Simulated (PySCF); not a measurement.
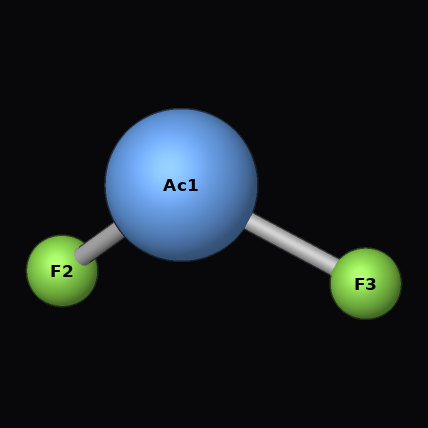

The questions are on atomic polar tensor charges. The species has charge +1 and is a spin singlet. The geometry was computed by an optimisation with PBE/RSC97/def2-SVP with core potentials. Method: RKS-based PBE, Ac Stuttgart RSC 1997 with ECP60, F def2-SVP; scalar-relativistic core potentials; density fitting (PySCF 2.14.0).

List the atomic polar tensor charges.

```tsv
atom	value (e)
Ac1	2.36
F2	−0.68
F3	−0.68
```

The search tried a few shapes and spins; others may lie lower.

Run time: the PySCF run behind this (3 atoms in its input) took 38 s of wall time on 4 threads (processor not recorded).
